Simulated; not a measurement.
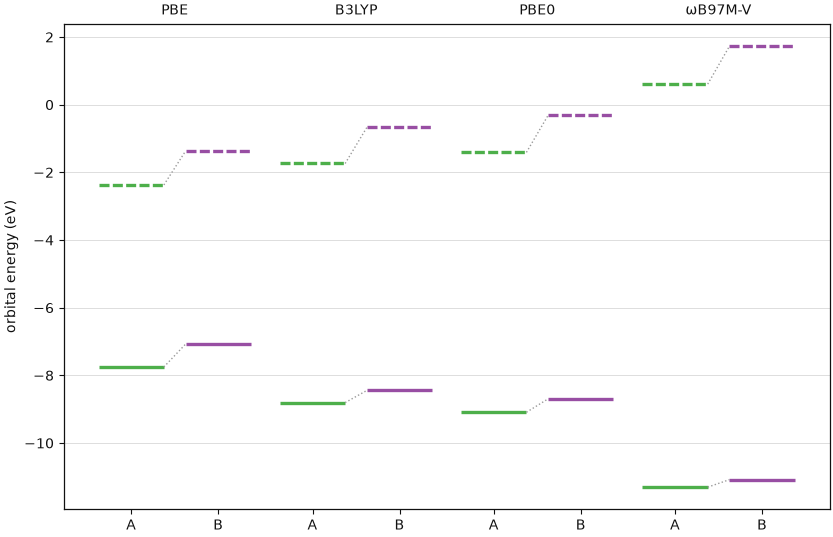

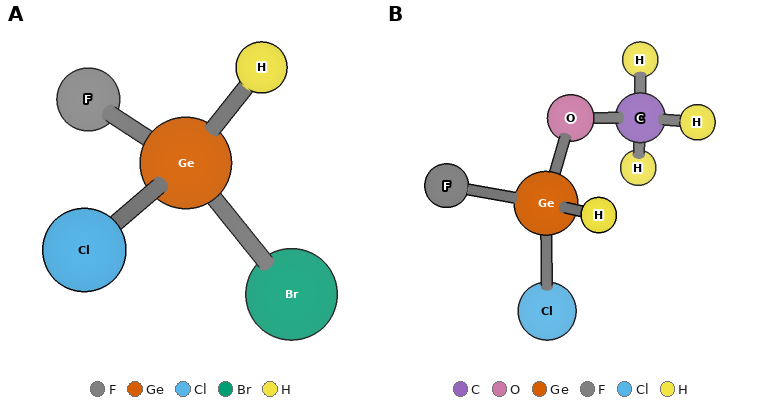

One change: A, GeHBrClF (SMILES [F][Ge@@H]([Cl])[Br]), becomes B, CH₄ClFGeO (SMILES C[O][Ge@@H]([F])[Cl]). Br on Ge is replaced by CH₃O (bound through O). HOMO (solid) and LUMO (dashed) computed in def2-TZVPP at PBE0-D4/def2-TZVP geometries, both minima by their frequencies, gas phase. Empty levels above zero depend strongly on the basis.

Question: What does the change do to HOMO and LUMO?

Answer: PBE: the HOMO rises by 0.68 eV, the LUMO rises by 1.00 eV, and the separation goes from 5.38 to 5.71 eV. B3LYP: the HOMO rises by 0.36 eV, the LUMO rises by 1.07 eV, and the separation goes from 7.07 to 7.78 eV. PBE0: the HOMO rises by 0.40 eV, the LUMO rises by 1.10 eV, and the separation goes from 7.68 to 8.38 eV. ωB97M-V: the HOMO rises by 0.22 eV, the LUMO rises by 1.12 eV, and the separation goes from 11.91 to 12.81 eV.

Question: Do the functionals agree on the effect?

Answer: They agree on the direction for both levels; the HOMO shift lies between 0.22 and 0.68 eV and the LUMO shift between 1.00 and 1.12 eV, while the separations themselves differ by up to 7.1 eV between functionals.

Known limits of this run: one conformer of each flexible molecule.
